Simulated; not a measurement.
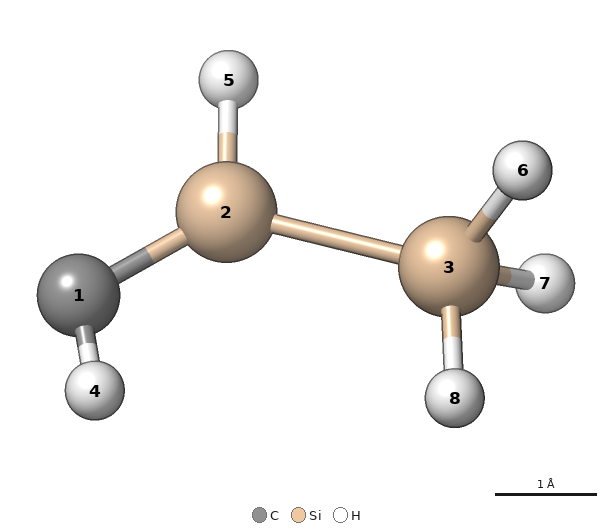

The view is orthographic, and the bar gives the scale. The species has charge −1 and is a spin singlet. Computed geometry: PBE0-D4/def2-TZVPD optimisation. No frequency run is at hand to confirm it as a minimum.

Reconstruct the coordinates (Å) as seen: x to the right, y up, z towards the viewer, origin at the mean of the atomic positions.

```xyz
8
CH5Si2
C   -2.46  -0.33  -0.09
Si  -0.98   0.50  -0.38
Si   1.24  -0.05   0.16
H   -2.30  -1.28   0.45
H   -0.96   1.82  -1.10
H    1.97   0.91   1.06
H    2.20  -0.21  -0.99
H    1.29  -1.36   0.89
```

Cost: the PBE0-D4/def2-TZVPD run behind this (8 atoms in its input) took 29 s on 2 threads of Arm Neoverse V1. The host was shared with other jobs. The program was a development build.
